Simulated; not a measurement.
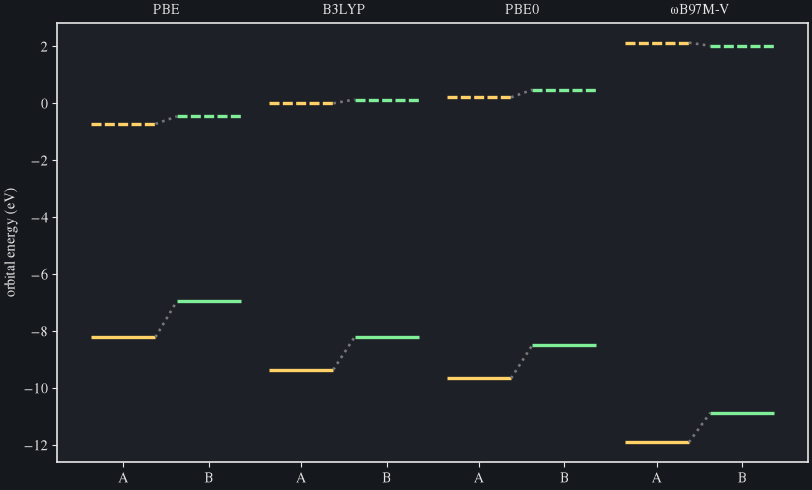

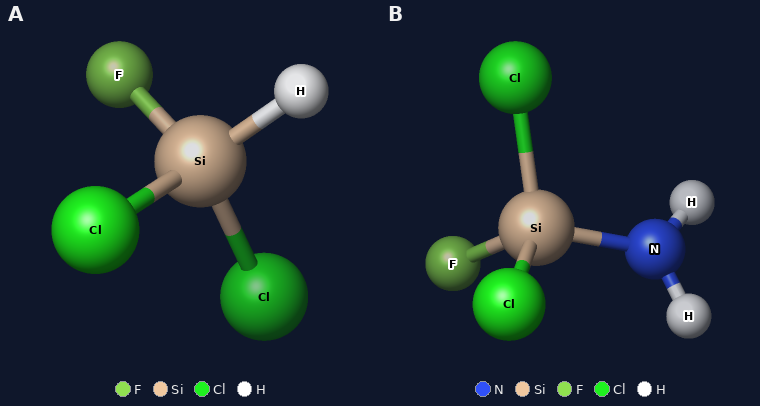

One change: A, SiHCl₂F (SMILES F[SiH](Cl)Cl), becomes B, SiNH₂Cl₂F (SMILES N[Si](F)(Cl)Cl). H on Si is replaced by NH₂. HOMO (solid) and LUMO (dashed) computed in def2-TZVPP at PBE0-D4/def2-TZVP geometries, both minima by their frequencies, gas phase. Empty levels above zero depend strongly on the basis.

**What does the change do to HOMO and LUMO?**

PBE: the HOMO rises by 1.26 eV, the LUMO rises by 0.26 eV, and the separation goes from 7.49 to 6.49 eV. B3LYP: the HOMO rises by 1.15 eV, the LUMO rises by 0.13 eV, and the separation goes from 9.36 to 8.34 eV. PBE0: the HOMO rises by 1.17 eV, the LUMO rises by 0.27 eV, and the separation goes from 9.87 to 8.96 eV. ωB97M-V: the HOMO rises by 1.03 eV, the LUMO falls by 0.11 eV, and the separation goes from 14.03 to 12.89 eV.

**Do the functionals agree on the effect?**

Not on every direction; the HOMO shift lies between 1.03 and 1.26 eV and the LUMO shift between −0.11 and 0.27 eV, while the separations themselves differ by up to 6.5 eV between functionals.
